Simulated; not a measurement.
# Hafnium, diamond: r²SCAN0 at the r²SCAN geometry

Aim: see what exact exchange does to the levels, and what it costs. Spin polarisation is left out. The cell comes from an earlier r²SCAN relaxation. Exact exchange is dear, so the k-mesh is coarse, and r²SCAN is run on the same mesh for comparison.

Program: an electronic-structure code. Level of theory: DFT, plane waves (500 eV) with PBE-made PAW files, scalar-relativistic; functionals as named at each step. These are calculated values, not measurements.

## Step 1: The starting structure

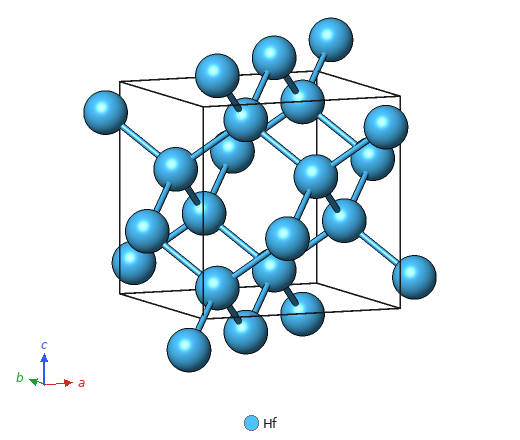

The structure, seen slightly off an axis (hafnium blue). The conventional cell is drawn; the run uses a primitive one. Any atoms on the faces are drawn again on the opposite ones, and bonded neighbours outside are added.

As a file:

```xyz
2
Lattice="0.0000 3.2349 3.2349 3.2349 0.0000 3.2349 3.2349 3.2349 0.0000" Properties=species:S:1:pos:R:3 pbc="T T T"
Hf    0.8087    0.8087    0.8087
Hf    5.6610    5.6610    5.6610
```

## Step 2: r²SCAN on the coarse mesh

The run with r²SCAN.

input.yaml

```yaml
crystal:
  lattice:
    - [0.0, 3.2348718852, 3.2348718852]
    - [3.2348718852, 0.0, 3.2348718852]
    - [3.2348718852, 3.2348718852, 0.0]
  atoms:
    - { symbol: Hf, position: [0.125, 0.125, 0.125] }
    - { symbol: Hf, position: [0.875, 0.875, 0.875] }
hamiltonian:
  xc: r2scan
  pseudopotentials:
    kind: paw
    paw:
      Hf: "pseudopotentials/Hf.paw"
basis:
  ecutwfc: 500
  fft_grid_basis: typed
kpoints:
  mp_grid: { grid: [5, 5, 5], shift: [0, 0, 0] }
magnetization:
  spin_polarized: false
scf:
  occupations: { method: fermi_dirac, width: 0.1 }
```

Command:

```
dft run input.yaml --threads 4 --pin off --max-ram 8192MiB --backend cpu --events-out ev --progress --plain --runs-dir out
```

Standard output:

```text
Warning: RAYON_NUM_THREADS=4 ignored (pool sized by the plan → 4); use --threads N
Engine: dft, aarch64-unknown-linux-gnu
Pseudopotentials: kind: paw
Pseudopotential: Hf, paw, valence charge 26, recommended cutoff 500 eV (meta_gga), <dir>
Functional definition: r2SCAN
  parameter k0 = 0.174
  parameter k1 = 0.065
  parameter a1 = 4.9479
  exchange = r2scan_x(k0 = k0, k1 = k1, a1 = a1)
  correlation = r2scan_c
Crystal: 2 atoms, lattice volume = 67.702 Å³
Basis set: ecut = 500 eV, 1759 PW (Γ), exchange–correlation on 144×144×144 points (64 copies of the dense FFT grid, shifted against one another)
Bands: 32, of which v1, the nominal top of the filled ones, is band 26 counted from 1 (25 counted from 0)
Symmetry: 48 space group operations
Space group: Fd-3m (ITA 227), of the structure as read, at distance tolerance 4.1e-5 Å
k-points: 10 of 125
Non-local potential: Hf, projectors of the file, l = 0: 3, l = 1: 2, l = 2: 2, l = 3: 3
PAW form: soft (Blöchl's): semilocal exchange-correlation on the pseudo side does not see the compensation charge
PAW frozen core: Hf, regenerated for the run's functional (the file was generated under x = pbe(κ = 0.804, μ = 0.2195149727645171), c = pbe(β = 0.06672455060314922))
PAW one-centre angular grid: Hf, 974 points (default); XC on 160 Gauss nodes
Initial density: superposition of atomic densities (neutral atoms: chi_scale 0, normalization atom), corrected by the library's trained network
Initial wavefunctions: pseudopotential atomic-orbital guess
Functional: x = r2scan, c = r2scan; τ floored in thin density (d = 2e-4 eV/Å³)
SCF iter   1: F=—  HF=-31460.275769 eV  |F-HF|=—  |Δ(HF+E_count)|=         —  Δρ=5.86e-3  dr2=1.58e-2  dr2_τ=1.05e-2  ethr=1.77e-3  ⟨swp⟩=4.1  Hψ=1027  notcnv=0
preconditioner: auto → LDOS  [metal: Δε(μ)=0.040 eV  Ē_g=17.511 eV  σ=0.100 eV  W_gap=0.10  n_scr=14 (ndim 8)  ℏωp=31.3 eV  f_vac=0.066  D(μ)=3.90/eV (n_scr^D=50)  β→1.0]
SCF iter   2: F=—  HF=-31460.336275 eV  |F-HF|=—  |Δ(HF+E_count)|=   6.05e-2  Δρ=8.19e-3  dr2=4.13e-2  dr2_τ=7.05e-3  ethr=3.03e-5  ⟨swp⟩=3.8  Hψ=1049  notcnv=0
SCF iter   3: F=—  HF=-31460.265230 eV  |F-HF|=—  |Δ(HF+E_count)|=   7.10e-2  Δρ=1.29e-3  dr2=1.28e-3  dr2_τ=8.61e-5  ethr=3.03e-5  ⟨swp⟩=3.0  Hψ=780  notcnv=0
SCF iter   4: F=—  HF=-31460.265901 eV  |F-HF|=—  |Δ(HF+E_count)|=   6.71e-4  Δρ=5.09e-4  dr2=1.40e-4  dr2_τ=9.93e-6  ethr=2.46e-6  ⟨swp⟩=2.1  Hψ=570  notcnv=0
SCF iter   5: F=—  HF=-31460.265942 eV  |F-HF|=—  |Δ(HF+E_count)|=   4.03e-5  Δρ=1.09e-4  dr2=2.71e-6  dr2_τ=2.74e-7  ethr=2.69e-7  ⟨swp⟩=2.0  Hψ=593  notcnv=0
SCF iter   6: F=—  HF=-31460.265949 eV  |F-HF|=—  |Δ(HF+E_count)|=   6.92e-6  Δρ=4.40e-5  dr2=5.59e-7  dr2_τ=5.65e-8  ethr=5.20e-9  ⟨swp⟩=2.1  Hψ=602  notcnv=0
SCF iter   7: F=-31460.265951 eV  HF=-31460.265951 eV  |F-HF|=4.22e-8  |Δ(HF+E_count)|=   2.07e-6  Δρ=8.69e-6  dr2=2.56e-8  dr2_τ=1.31e-9  ethr=1.92e-10  ⟨swp⟩=1.9  Hψ=1090  notcnv=0
SCF 1 converged in 7 iterations: F = -31460.265951 eV  dr2 = 2.56e-8
SCF converged after 7 iterations
Free energy (F): -31460.265951 eV
Harris-Foulkes:  -31460.265951 eV  (|F-HF|=4.22e-8)
Internal energy: -31460.131657 eV  (E = F + TS)
E sigma→0 (E₀):  -31460.198804 eV
Entropy (-TS):   -0.134293 eV (-67.147 meV/atom)
Fermi energy:    11.580177 eV
--- Per-component energies (eV) ---
  E_band       = -386.679251
  E_kinetic    = 853.249319
  E_local      = -13459.055696  (includes V_loc(G=0)·N_el)
  E_nonlocal   = -2497.038209
  E_hartree    = 6217.284186
  E_xc         = -564.714544
  E_vxc        = -585.342805  (∫ρ·V_xc dr)
  E_paw        = -13905.703375  (= ΣΔE_a)
  E_vpaw       = 2836.792984  (= ΣTr[D̂ρ^β])
  E_aug_tail   = -0.000002  (compensation charges beyond the density's cutoff)
  E_vtau       = 30.144717  (kinetic-family band-sum trace: ∫τ·v_τ [+ j·A + Jᵃ·Aᵃ] dr)
  E_ewald      = -8104.796381
  E_core_change = 0.643044  (= ΣΔE_core)
  E_smearing   = -0.134293  (= −TS)
  E_closure    = 0.000000  (closes the sum)
  Σ components = -31460.265951   (vs F -31460.265951, Δ=0.00e0)
```

Run time: 1.2 s. Hardware: 4 threads of Arm Neoverse V1, shared host; peak memory 0.48 GiB.

## Step 3: r²SCAN0 on the coarse mesh

The run with r²SCAN0.

input.yaml, as its differences from that of step 2:

```diff
@@ -9,3 +9,3 @@
 hamiltonian:
-  xc: r2scan
+  xc: r2scan0
   pseudopotentials:
@@ -23 +23,6 @@
   occupations: { method: fermi_dirac, width: 0.1 }
+output:
+  write_density: true
+  write_potential: true
+  elf: true
+  volumetric_format: npy
```

Command:

```
dft run input.yaml --threads 4 --pin off --max-ram 8192MiB --backend cpu --events-out ev --progress --plain --runs-dir out
```

Standard output:

```text
Warning: RAYON_NUM_THREADS=4 ignored (pool sized by the plan → 4); use --threads N
Engine: dft, aarch64-unknown-linux-gnu
Pseudopotentials: kind: paw
Pseudopotential: Hf, paw, valence charge 26, recommended cutoff 500 eV (meta_gga), <dir>
Functional definition: r2SCAN0
  parameter a = 0.25
  parameter k0 = 0.174
  parameter k1 = 0.065
  parameter a1 = 4.9479
  exchange = (1 - a)*r2scan_x(k0 = k0, k1 = k1, a1 = a1) + a*exact_x
  correlation = r2scan_c
Crystal: 2 atoms, lattice volume = 67.702 Å³
Basis set: ecut = 500 eV, 1759 PW (Γ), exchange–correlation on 144×144×144 points (64 copies of the dense FFT grid, shifted against one another)
Bands: 32, of which v1, the nominal top of the filled ones, is band 26 counted from 1 (25 counted from 0)
Symmetry: 48 space group operations
Space group: Fd-3m (ITA 227), of the structure as read, at distance tolerance 4.1e-5 Å
k-points: 10 of 125
Non-local potential: Hf, projectors of the file, l = 0: 3, l = 1: 2, l = 2: 2, l = 3: 3
PAW form: soft (Blöchl's): semilocal exchange-correlation on the pseudo side does not see the compensation charge
PAW frozen core: Hf, regenerated for the run's functional, and the local potential with it (the file was generated under x = pbe(κ = 0.804, μ = 0.2195149727645171), c = pbe(β = 0.06672455060314922))
PAW one-centre angular grid: Hf, 974 points (default); XC on 160 Gauss nodes
Initial density: superposition of atomic densities (neutral atoms: chi_scale 0, normalization atom), corrected by the library's trained network
Initial wavefunctions: pseudopotential atomic-orbital guess
Functional: x = r2scan, c = r2scan; τ floored in thin density (d = 2e-4 eV/Å³), warm-up for x = 0.75 r2scan + 0.25 exact, c = r2scan; τ floored in thin density (d = 2e-4 eV/Å³)
SCF iter   1: F=—  HF=-31460.286644 eV  |F-HF|=—  |Δ(HF+E_count)|=         —  Δρ=6.30e-3  dr2=1.73e-2  dr2_τ=1.10e-2  ethr=1.77e-3  ⟨swp⟩=6.1  Hψ=1186  notcnv=0
preconditioner: auto → Kerker (q_TF=auto, 2.611 Å⁻¹)  [metal: Δε(μ)=0.040 eV  Ē_g=17.554 eV  σ=0.100 eV  W_gap=0.10  n_scr=14 (ndim 8)  ℏωp=31.3 eV  f_vac=0.066  D(μ)=3.91/eV (n_scr^D=50)]
SCF iter   2: F=—  HF=-31460.275972 eV  |F-HF|=—  |Δ(HF+E_count)|=   1.07e-2  Δρ=3.03e-3  dr2=1.24e-2  dr2_τ=1.50e-3  ethr=3.32e-5  ⟨swp⟩=4.0  Hψ=1100  notcnv=0
SCF iter   3: F=—  HF=-31460.271443 eV  |F-HF|=—  |Δ(HF+E_count)|=   4.53e-3  Δρ=2.27e-3  dr2=6.75e-3  dr2_τ=1.34e-4  ethr=2.39e-5  ⟨swp⟩=3.0  Hψ=743  notcnv=0
iter 4 solved again at ethr=3.77e-7 eV; its pass at ethr=1.30e-5 eV (dr2=1.96e-4 eV) is discarded
SCF iter   4: F=—  HF=-31460.270871 eV  |F-HF|=—  |Δ(HF+E_count)|=   5.72e-4  Δρ=5.92e-4  dr2=1.88e-4  dr2_τ=2.56e-5  ethr=3.77e-7  ⟨swp⟩=4.3  Hψ=1598  notcnv=0
SCF iter   5: F=—  HF=-31460.270983 eV  |F-HF|=—  |Δ(HF+E_count)|=   1.13e-4  Δρ=2.13e-4  dr2=4.16e-5  dr2_τ=5.79e-6  ethr=3.62e-7  ⟨swp⟩=3.0  Hψ=675  notcnv=0
SCF iter   6: F=—  HF=-31460.271071 eV  |F-HF|=—  |Δ(HF+E_count)|=   8.82e-5  Δρ=1.05e-4  dr2=5.22e-6  dr2_τ=1.89e-7  ethr=8.00e-8  ⟨swp⟩=4.3  Hψ=817  notcnv=0
SCF iter   7: F=—  HF=-31460.271084 eV  |F-HF|=—  |Δ(HF+E_count)|=   1.23e-5  Δρ=1.77e-5  dr2=1.55e-7  dr2_τ=1.05e-7  ethr=1.00e-8  ⟨swp⟩=5.0  Hψ=805  notcnv=0
SCF iter   8: F=—  HF=-31460.271084 eV  |F-HF|=—  |Δ(HF+E_count)|=   2.37e-7  Δρ=1.03e-5  dr2=4.47e-8  dr2_τ=2.23e-9  ethr=2.98e-10  ⟨swp⟩=4.9  Hψ=1041  notcnv=0
SCF iter   9: F=—  HF=-31460.271084 eV  |F-HF|=—  |Δ(HF+E_count)|=   7.21e-8  Δρ=2.92e-6  dr2=2.91e-9  dr2_τ=1.95e-9  ethr=8.60e-11  ⟨swp⟩=4.6  Hψ=923  notcnv=0
[... 3 lines left out ...]
SCF 1 converged in 12 iterations: F = -31460.271084 eV  dr2 = 1.97e-11
Initial density: handed on by an earlier stage of this run
Initial wavefunctions: those handed on with the density
Functional: x = 0.75 r2scan + 0.25 exact, c = r2scan; τ floored in thin density (d = 2e-4 eV/Å³)
Frozen-core exchange: fock
[... 2 lines left out ...]
preconditioner: auto → Kerker (q_TF=auto, 2.611 Å⁻¹)  [metal: Δε(μ)=0.135 eV  Ē_g=16.011 eV  σ=0.100 eV  W_gap=0.30  n_scr=14 (ndim 8)  ℏωp=27.1 eV  f_vac=0.048  D(μ)=1.76/eV (n_scr^D=14)]
[... 7 lines left out ...]
SCF 2 converged in 8 iterations: F = -31450.407252 eV  dr2 = 4.56e-8
hybrid outer 1: dexx = +3.322e-2 eV, tail = 6.38e-2 eV
Frozen-core exchange: fock
[... 1 line left out ...]
preconditioner: auto → Kerker (q_TF=auto, 2.611 Å⁻¹)  [metal: Δε(μ)=0.144 eV  Ē_g=15.704 eV  σ=0.100 eV  W_gap=0.33  n_scr=14 (ndim 8)  ℏωp=27.1 eV  f_vac=0.032  D(μ)=1.50/eV (n_scr^D=14)]
[... 3 lines left out ...]
SCF 3 stopped early in 3 iterations: F = -31450.450260 eV  dr2 = 6.03e-4
hybrid outer 2: dexx = +4.245e-3 eV, tail = 1.95e-3 eV, Δε = 1.98e-1 eV (about 4.44e-2 eV left of the loop's levels)
Frozen-core exchange: fock
[... 1 line left out ...]
preconditioner: auto → Kerker (q_TF=auto, 2.611 Å⁻¹)  [metal: Δε(μ)=0.114 eV  Ē_g=15.699 eV  σ=0.100 eV  W_gap=0.27  n_scr=14 (ndim 8)  ℏωp=27.1 eV  f_vac=0.028  D(μ)=1.47/eV (n_scr^D=14)]
[... 19 lines left out ...]
SCF 4 stopped early in 19 iterations: F = -31450.455000 eV  dr2 = 1.36e-4
hybrid outer 3: dexx = +3.558e-2 eV, tail = 3.57e-3 eV, Δε = 5.11e-1 eV (about 4.56e-1 eV left of the loop's levels)
Frozen-core exchange: fock
[... 1 line left out ...]
preconditioner: auto → none  [insulator: Δε(μ)=0.429 eV  Ē_g=15.727 eV  σ=0.100 eV  W_gap=0.76  n_scr=14 (ndim 8)  ℏωp=27.1 eV  f_vac=0.031  D(μ)=1.17/eV (n_scr^D=8)]
[... 4 lines left out ...]
SCF iter   5: F=—  HF=-31450.454659 eV  |F-HF|=—  |Δ(HF+E_count)|=   5.82e-6  Δρ=4.38e-5  dr2=1.09e-6  dr2_τ=4.56e-8  ethr=7.96e-11  ⟨swp⟩=5.6  Hψ=1162  notcnv=0
SCF iter   6: F=—  HF=-31450.454659 eV  |F-HF|=—  |Δ(HF+E_count)|=   9.93e-8  Δρ=2.27e-6  dr2=1.61e-7  dr2_τ=1.90e-10  ethr=7.96e-11  ⟨swp⟩=5.0  Hψ=1036  notcnv=0
Mixer restart at iter 6: flushing history
SCF iter   7: F=—  HF=-31450.454660 eV  |F-HF|=—  |Δ(HF+E_count)|=   4.15e-7  Δρ=1.21e-5  dr2=9.07e-8  dr2_τ=3.61e-9  ethr=8.37e-12  ⟨swp⟩=5.6  Hψ=1231  notcnv=0
SCF iter   8: F=—  HF=-31450.454660 eV  |F-HF|=—  |Δ(HF+E_count)|=   1.07e-7  Δρ=6.51e-6  dr2=2.57e-8  dr2_τ=5.68e-10  ethr=8.37e-12  ⟨swp⟩=5.1  Hψ=921  notcnv=0
SCF iter   9: F=—  HF=-31450.454660 eV  |F-HF|=—  |Δ(HF+E_count)|=   7.40e-8  Δρ=3.41e-6  dr2=1.12e-8  dr2_τ=8.85e-10  ethr=8.37e-12  ⟨swp⟩=4.7  Hψ=983  notcnv=0
SCF iter  10: F=—  HF=-31450.454660 eV  |F-HF|=—  |Δ(HF+E_count)|=   1.53e-8  Δρ=1.58e-6  dr2=2.45e-9  dr2_τ=9.76e-11  ethr=8.37e-12  ⟨swp⟩=4.6  Hψ=998  notcnv=0
SCF iter  11: F=-31450.454660 eV  HF=-31450.454660 eV  |F-HF|=7.75e-10  |Δ(HF+E_count)|=   5.72e-9  Δρ=7.92e-7  dr2=7.30e-10  dr2_τ=2.95e-11  ethr=1.78e-12  ⟨swp⟩=4.8  Hψ=1048  notcnv=0
SCF 5 converged in 11 iterations: F = -31450.454660 eV  dr2 = 7.30e-10
hybrid outer 4: dexx = +6.860e-5 eV, tail = 5.38e-6 eV, Δε = 4.56e-2 eV (about 1.84e-2 eV left of the loop's levels)
Frozen-core exchange: fock
SCF iter   1: F=—  HF=-31450.454662 eV  |F-HF|=—  |Δ(HF+E_count)|=         —  Δρ=4.09e-6  dr2=1.18e-8  dr2_τ=2.54e-10  ethr=7.83e-9  ⟨swp⟩=2.8  Hψ=657  notcnv=0
preconditioner: auto → none  [insulator: Δε(μ)=0.422 eV  Ē_g=15.728 eV  σ=0.100 eV  W_gap=0.76  n_scr=14 (ndim 8)  ℏωp=27.1 eV  f_vac=0.031  D(μ)=1.18/eV (n_scr^D=8)]
SCF iter   2: F=-31450.454662 eV  HF=-31450.454662 eV  |F-HF|=4.98e-10  |Δ(HF+E_count)|=   2.02e-8  Δρ=3.88e-6  dr2=5.85e-9  dr2_τ=1.94e-10  ethr=1.50e-11  ⟨swp⟩=4.6  Hψ=1072  notcnv=0
SCF 6 converged in 2 iterations: F = -31450.454662 eV  dr2 = 5.85e-9
hybrid outer 5: dexx = +2.372e-8 eV, tail = 6.75e-8 eV, Δε = 2.59e-4 eV (about 5.74e-4 eV left of the loop's levels)
hybrid SCF converged: 5 outer / 43 inner (+12 warm-up), last move |dexx| = 2.37e-8 eV, tail = 6.75e-8 eV
Stability not checked: this state was not tested for a lower state beside it, because the functional holds exact exchange (a hybrid, or Hartree-Fock), whose exchange loop this test does not read (fock_operator; see scf.lower_state_search)
Free energy (F): -31450.454662 eV
Frozen-core exchange: fock
Harris-Foulkes:  -31450.454662 eV  (|F-HF|=4.98e-10)
Internal energy: -31450.410545 eV  (E = F + TS)
E sigma→0 (E₀):  -31450.432604 eV
Entropy (-TS):   -0.044117 eV (-22.059 meV/atom)
Fermi energy:    11.737117 eV
--- Per-component energies (eV) ---
  E_band       = -551.648313
  E_kinetic    = 842.980386
  E_local      = -13425.695432  (includes V_loc(G=0)·N_el)
  E_nonlocal   = -2523.197442
  E_hartree    = 6191.625162
  E_xc         = -433.384226
  E_vxc        = -444.403583  (∫ρ·V_xc dr)
  E_exx        = -248.988149  (= α·E_x^exact, valence–valence)
  E_paw        = -13751.850982  (= ΣΔE_a)
  E_vpaw       = 3092.571947  (= ΣTr[D̂ρ^β])
  E_aug_tail   = -0.000002  (compensation charges beyond the density's cutoff)
  E_vtau       = 20.820339  (kinetic-family band-sum trace: ∫τ·v_τ [+ j·A + Jᵃ·Aᵃ] dr)
  E_ewald      = -8104.796381
  E_core_change = 2.896521  (= ΣΔE_core)
  E_smearing   = -0.044117  (= −TS)
  E_closure    = 0.000000  (closes the sum)
  Σ components = -31450.454662   (vs F -31450.454662, Δ=3.64e-12)
--- Band table (eV; the first three rows and the last of 10) ---
  k-point 0: bands = ["-55.9539", "-55.7302", "-23.0299", "-23.0299", "-23.0299", "-22.3092", "-22.3092", "-22.3092", "-4.8457", "-4.8069", "-4.8069", "-4.8069", "-4.7838", "-4.7838", "-4.7838", "-4.7407", "-4.7407", "-4.7407", "-4.7231", "-4.7231", "-4.7231", "-4.7167", "4.8158", "10.7745", "10.7745", "12.2086", "12.2086", "12.2086", "14.4443", "14.4443"]
  k-point 1: bands = ["-55.9383", "-55.7455", "-23.0604", "-23.0604", "-23.0324", "-22.3185", "-22.2762", "-22.2762", "-4.8397", "-4.8064", "-4.8062", "-4.8062", "-4.7855", "-4.7777", "-4.7777", "-4.7477", "-4.7477", "-4.7421", "-4.7250", "-4.7250", "-4.7234", "-4.7199", "5.4668", "10.5897", "10.5897", "11.9881", "12.6884", "12.6884", "13.0240", "14.4278"]
  k-point 2: bands = ["-55.9052", "-55.7783", "-23.1045", "-23.1045", "-23.0425", "-22.3255", "-22.2285", "-22.2285", "-4.8274", "-4.8056", "-4.7978", "-4.7978", "-4.7898", "-4.7812", "-4.7812", "-4.7485", "-4.7485", "-4.7458", "-4.7327", "-4.7327", "-4.7245", "-4.7241", "7.0329", "10.4373", "10.7306", "10.7306", "11.3808", "12.4529", "12.4529", "15.2443"]
  k-point 9: bands = ["-55.8696", "-55.8137", "-23.2084", "-23.1737", "-22.8018", "-22.5640", "-22.1594", "-22.1321", "-4.8191", "-4.8063", "-4.7993", "-4.7951", "-4.7832", "-4.7767", "-4.7762", "-4.7564", "-4.7563", "-4.7478", "-4.7405", "-4.7332", "-4.7285", "-4.7238", "8.4988", "9.5556", "9.8080", "10.7452", "12.3496", "13.0065", "13.1722", "14.2378"]
  guard bands above this table: 2 of the run's 32 bands, where the rule asks 3: the bands that hold charge and the lowest empty level above them stay in the table. The solve was not asked for them (output.publish_guard_bands: true or output.eigenvalues: true publishes all)
```

Run time: 24 s. Hardware: 4 threads of Arm Neoverse V1, shared host; peak memory 1.8 GiB.

The maps below are laid out on this run's own conventional cell (a, b, c = 6.470, 6.470, 6.470 Å).

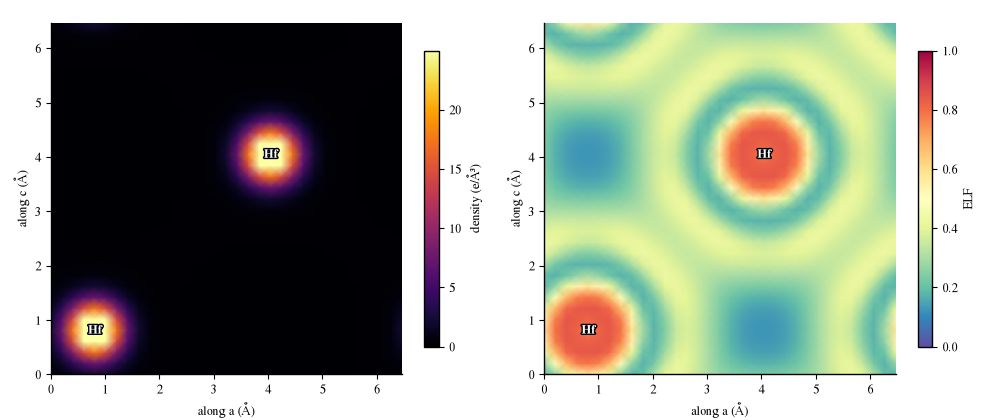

Density (left) and ELF (right) in a lattice plane of the grid's cell (edges 6.47 and 6.47 Å, at 0.125 of the third edge), which holds Hf. Only atoms in the plane are labelled; the density scale stops at 24.99 e/Å³. Both are smooth fields of the valence electrons: close to the nuclei they are not physical.

## Step 4: Side by side

```tsv
functional	gap on the mesh	Fermi energy (eV)	SCF cycles	exchange loops	CPU time
r²SCAN	none (levels filled in part)	11.580	7	-	3.9 s
r²SCAN0	none (levels filled in part)	11.737	55	5	87 s
```

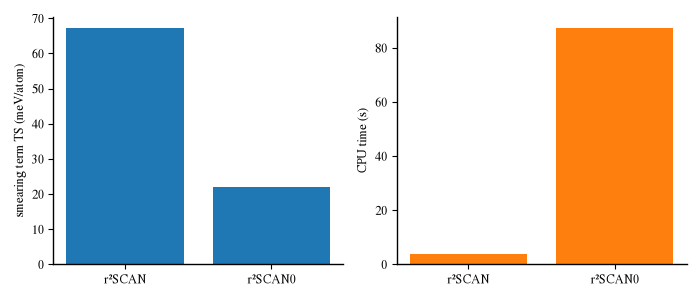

Smearing term and CPU time by functional.

## Step 5: Summary of results

```
                             quantity                         value
                          r²SCAN: gap  none (levels filled in part)
                         r²SCAN0: gap  none (levels filled in part)
  r²SCAN0: SCF cycles, exchange loops                         55, 5
r²SCAN0: CPU time over that of r²SCAN                            22
             r²SCAN0: relative to hcp                +3416 meV/atom
```

Neither r²SCAN nor r²SCAN0 shows a clean gap on this mesh. The hybrid took 22 times as much CPU time as r²SCAN on the same settings. The exchange operator of r²SCAN0 was renewed in 5 outer loops. The dense-mesh value adds +20.5 meV/atom, the change that r²SCAN shows between the coarse mesh and its own dense run (not shown). Under r²SCAN0 it lies 3416 meV/atom above hcp (computed apart in the same way); on such meshes a few tens of meV are uncertain for metals. Absolute energies differ from functional to functional, by eV per atom at times, and say nothing by themselves.
